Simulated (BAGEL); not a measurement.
**UHF/6-31G (density fitting with svp-jkfit) run of AlBrF (SMILES [F][Al][Br])**

What is the energy change on altering one bond length of AlBrF at UHF/6-31G (density fitting with svp-jkfit)? 

The calculation is run with BAGEL 1.2.2.

12 further runs of the same task are left out: 7 for a known fault of the program, 3 that didn't finish, 2 set aside as unsound or not needed.

## Step 1: The molecule

The species is AlBrF (3 atoms), meant as a doublet with charge 0. SMILES: `[F][Al][Br]`. The shape is that of a PBE0-D4/def2-TZVP optimisation.

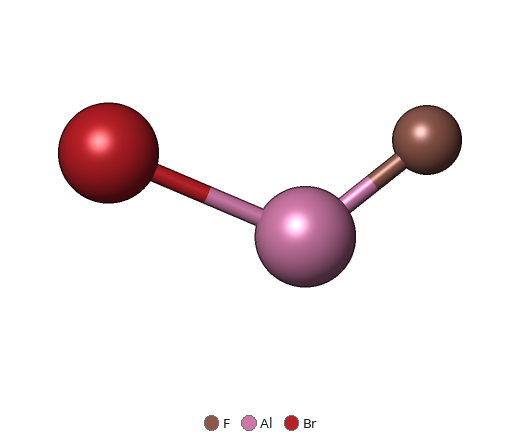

The structure, seen from a chosen angle (fluorine brown, aluminium pink, bromine red).

## Step 2: A single-point energy at UHF/6-31G (density fitting with svp-jkfit)

Contents of input.json:

```json
{ "bagel": [

{
  "title": "molecule",
  "basis": "6-31g.json",
  "df_basis": "svp-jkfit",
  "angstrom": true,
  "geometry": [
    { "atom": "F", "xyz": [   -1.120000,    1.016600,   -0.510500 ] },
    { "atom": "Al", "xyz": [   -0.440000,   -0.468200,   -0.288800 ] },
    { "atom": "Br", "xyz": [    1.549000,   -0.613200,    0.786200 ] }
  ]
},
{
  "title": "uhf",
  "nopen": 1
},
{
  "title": "print",
  "file": "orbitals.molden",
  "orbitals": true
}

]}
```

The basis set 6-31G is read from a file made from the Basis Set Exchange's data (not shown).

Started as:

```
$ BAGEL_NUM_THREADS=1 BAGEL input.json > input.out
```

Standard output:

```text
* using 1 threads per process

  ===============================================================
  ===============================================================

  *** Geometry ***

  { "atom" : "F", "xyz" : [     -2.116493,      1.921096,     -0.964705 ] },
  { "atom" : "Al", "xyz" : [     -0.831479,     -0.884770,     -0.545753 ] },
  { "atom" : "Br", "xyz" : [      2.927186,     -1.158780,      1.485703 ] },

  Number of auxiliary basis functions:      471

  Since a DF basis is specified, we compute 2- and 3-index integrals:
    o Being stored without compression. Storage requirement is 0.009 GB

  Number of basis functions:       49
  Number of electrons      :       57

    * METHOD: MOLECULE                             0.19

  *** Open-shell HF ***

  === Nuclear Repulsion ===
   193.0809175193

      * DIIS with orbital gradients will be used.

  === UHF iteration (6-31g.json) ===
      0      -2913.28878858          0.04741809           0.09
      1      -2913.38435711          0.03607130           0.09
      2      -2913.42488270          0.02286416           0.09
      3      -2913.45247660          0.00104357           0.09
      4      -2913.45315419          0.00050482           0.09
      5      -2913.45328995          0.00018975           0.09
      6      -2913.45332480          0.00005494           0.09
      7      -2913.45333010          0.00002066           0.08
      8      -2913.45333090          0.00000806           0.09
      9      -2913.45333099          0.00000272           0.08
     10      -2913.45333100          0.00000089           0.08
     11      -2913.45333100          0.00000035           0.08
     12      -2913.45333100          0.00000014           0.08
     13      -2913.45333100          0.00000006           0.08
     14      -2913.45333100          0.00000003           0.08
     15      -2913.45333100          0.00000002           0.08
     16      -2913.45333100          0.00000001           0.08
    * SCF iteration converged.

    * S^2 (UHF) is 0.7539

    * Permanent dipole moment:
           (    0.605124,     0.883727,     0.421323) a.u.

    * METHOD: UHF                                  1.63

    * METHOD: PRINT                                0.00

  ===============================================================
```

Run time: 2.2 s. Hardware: 1 thread of Intel Xeon Platinum 8488C (Sapphire Rapids), shared host; peak memory 0.08 GiB.

## Step 3: The distorted shape, same level

Contents of job.json:

```json
{ "bagel" : [

{
  "title" : "molecule",
  "basis" : "6-31g.json",
  "df_basis" : "svp-jkfit",
  "angstrom" : "true",
  "geometry" : [
    { "atom" : "F", "xyz" : [      -1.052010,       0.868142,      -0.488333 ] },
    { "atom" : "Al", "xyz" : [      -0.440000,      -0.468200,      -0.288800 ] },
    { "atom" : "Br", "xyz" : [       1.549000,      -0.613200,       0.786200 ] }
  ]
},

{
  "title" : "uhf",
  "nopen" : 1
},

{
  "title" : "print",
  "file" : "orbitals.molden",
  "orbitals" : "true"
}

]}
```

The basis set 6-31G is read from a file made from the Basis Set Exchange's data (not shown).

Started as:

```
$ BAGEL_NUM_THREADS=1 BAGEL job.json > job.out
```

Standard output:

```text
* using 1 threads per process

  ===============================================================
  ===============================================================

  *** Geometry ***

  { "atom" : "F", "xyz" : [     -1.988011,      1.640551,     -0.922816 ] },
  { "atom" : "Al", "xyz" : [     -0.831479,     -0.884770,     -0.545753 ] },
  { "atom" : "Br", "xyz" : [      2.927186,     -1.158780,      1.485703 ] },

  Number of auxiliary basis functions:      471

  Since a DF basis is specified, we compute 2- and 3-index integrals:
    o Being stored without compression. Storage requirement is 0.009 GB

  Number of basis functions:       49
  Number of electrons      :       57

    * METHOD: MOLECULE                             0.21

  *** Open-shell HF ***

  === Nuclear Repulsion ===
   199.2540801309

      * DIIS with orbital gradients will be used.

  === UHF iteration (6-31g.json) ===
      0      -2913.26500811          0.04672379           0.09
      1      -2913.36413475          0.03301287           0.09
      2      -2913.39997016          0.01991164           0.09
      3      -2913.42063792          0.00091596           0.09
      4      -2913.42118213          0.00044231           0.08
      5      -2913.42128078          0.00015048           0.08
      6      -2913.42130448          0.00004962           0.08
      7      -2913.42130848          0.00001830           0.08
      8      -2913.42130904          0.00000669           0.09
      9      -2913.42130910          0.00000248           0.08
     10      -2913.42130910          0.00000108           0.08
     11      -2913.42130910          0.00000028           0.08
     12      -2913.42130910          0.00000011           0.08
     13      -2913.42130910          0.00000004           0.10
     14      -2913.42130910          0.00000002           0.09
     15      -2913.42130910          0.00000001           0.09
     16      -2913.42130910          0.00000001           0.09
    * SCF iteration converged.

    * S^2 (UHF) is 0.7536

    * Permanent dipole moment:
           (    0.739737,     0.675490,     0.473918) a.u.

    * METHOD: UHF                                  1.65

    * METHOD: PRINT                                0.00

  ===============================================================
```

It took 2.2 s on 1 thread of Intel Xeon Platinum 8488C (Sapphire Rapids), shared host; peak memory 0.08 GiB.

## Step 4: Results

At UHF/6-31G (density fitting with svp-jkfit):

```
                                                          quantity           value
                                         first shape: total energy  -2913.45333 Eh
                                        first shape: dipole moment          2.93 D
                                                 first shape: ⟨S²⟩           0.754
                                     distorted shape: total energy  -2913.42131 Eh
                                    distorted shape: dipole moment          2.82 D
                                             distorted shape: ⟨S²⟩           0.754
energy change with the F1–Al2 bond shortened from 1.648 to 1.483 Å        0.871 eV
```

What this shows: With the F1–Al2 bond shortened from 1.648 to 1.483 Å the energy rises by 0.87 eV (84.1 kJ/mol). The first shape isn't relaxed at this level, so the change isn't measured from a minimum.
